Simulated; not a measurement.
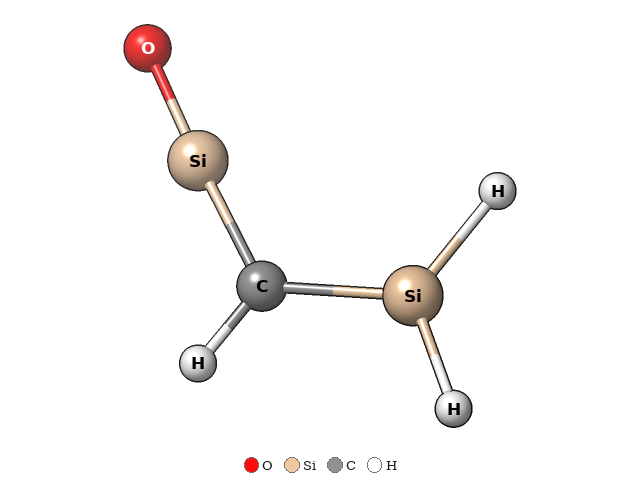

Source: calculation with the program.

State: charge +1, singlet.

Question: Which formula does it have?

Answer: CH₃OSi₂⁺, 7 atoms: 1 carbon, 3 hydrogen, 1 oxygen and 2 silicon.

Question: How many sets of symmetry-equivalent atoms are there?

Answer: 7: 1 O, 1 Si, 1 C, 1 Si, 1 H, 1 H, 1 H.

Question: How many bonds of each kind are drawn?

Answer: 2 C–Si, 2 Si–H, 1 O–Si, 1 C–H. Sticks follow a distance rule.

Question: Which point group does it belong to?

Answer: Cs.

The run behind this (7 atoms in its input) took 18 s of wall time on 2 threads of Arm Neoverse V1. The host was shared, so the time is rough. The program was a development build.
